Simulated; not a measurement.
## Electronic structure of C₃H₇B in real space

```xyz
11

B    -1.0722    1.1309   -0.3642
C     0.2206    0.5528    0.1830
C     0.1638   -0.8588    0.7799
C     0.8108   -0.6716   -0.5237
H    -1.8663    0.3865   -0.8720
H    -1.3278    2.2994   -0.3049
H     0.9602    1.1985    0.6441
H    -0.8038   -1.3426    0.8155
H     0.7869   -1.0230    1.6499
H     1.8917   -0.7056   -0.5754
H     0.3016   -1.0234   -1.4118
```

Geometry: PBE0-D4/def2-TZVP.

Computed with RKS PBE0-D4/def2-TZVPP.

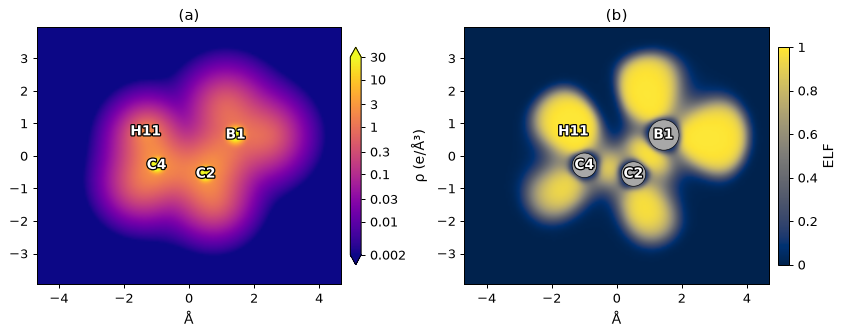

Figure 1. (a) electron density; (b) electron localisation function on the plane of atoms B1, C2 and C4. Grey discs cover the atomic cores in the ELF map.

### Read the bonding off the picture.

Atoms in the plane: B, C and H.
C–B (1.52 Å): the density is about 1.6 e/Å³ at the midpoint; the ELF peaks at about 0.95 between the atoms (a covalent bond).
C–H (1.08 Å): ρ at the midpoint is about 2.1 e/Å³; the ELF climbs to about 1 towards the hydrogen, as it does in any bond to H; an ordinary covalent bond to hydrogen.
C–C (1.53 Å): the density is about 1.5 e/Å³ at the midpoint; the ELF peaks at about 0.85 between the atoms (localised, covalent bonding).

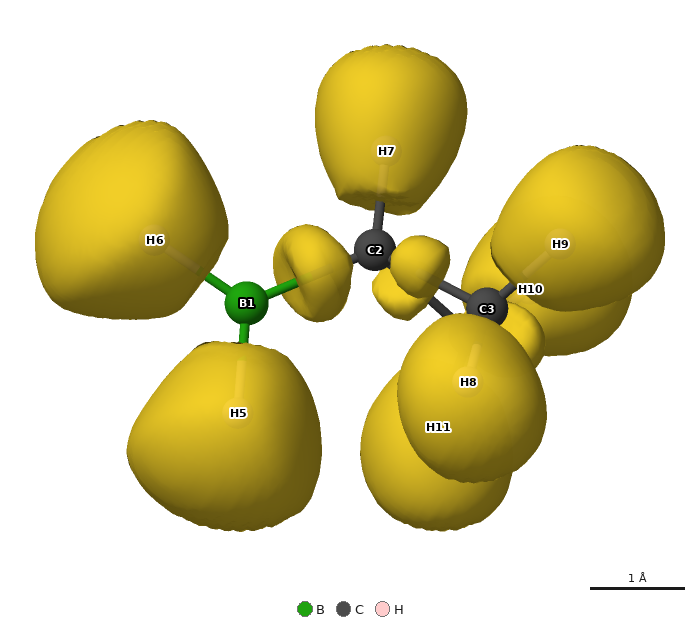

Figure 2. Isosurface of the ELF at 0.8 (yellow), seen at a tilt. Core shells and regions of very low density are left out.

### Where are the electrons localised?

The surface consists of one region between bonded B–C atoms (shared pairs), three regions between bonded C–C atoms (shared pairs) and seven regions around hydrogen nuclei.


C–C (1.47 Å): the ELF peaks at about 0.90 between the atoms; a covalent bond.

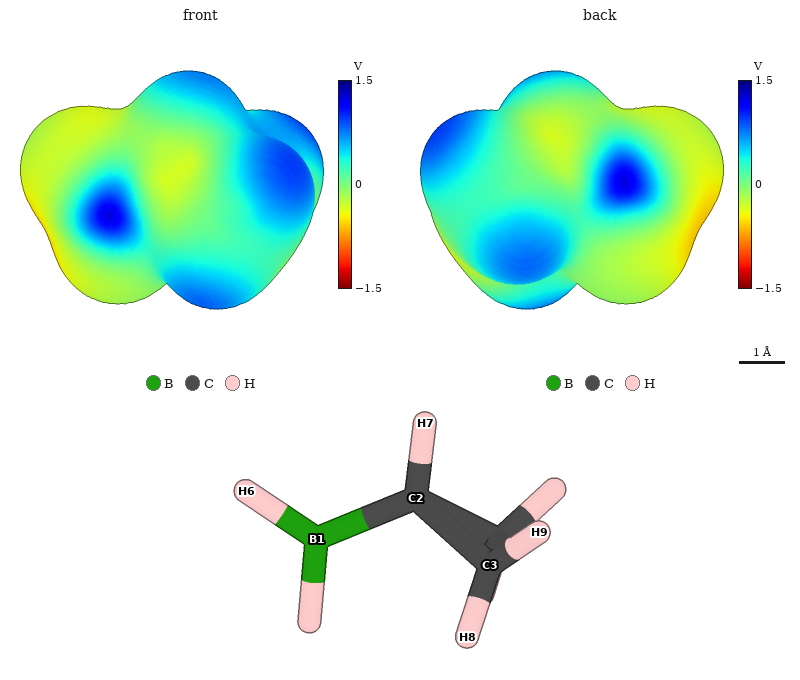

Figure 3. The molecular electrostatic potential painted on the density surface at 0.002 e/bohr³, seen from the front and from behind; red is negative and blue positive. The bare structure is drawn below in the same view.

### Where is the surface potential most negative and most positive?

The most negative region (about −0.6 V) lies over H5, the most positive (about +1.2 V) over B1.

Time and hardware: the PBE0-D4/def2-TZVPP single point behind this (11 atoms in its input) took 3.2 s (wall time) on 2 threads of Arm Neoverse V1. The command was `dft run in.yaml --threads 2 --pin off --events-out ev --progress --plain --max-ram 4352MiB`. The host was shared, so the time is rough. The program was a development build.
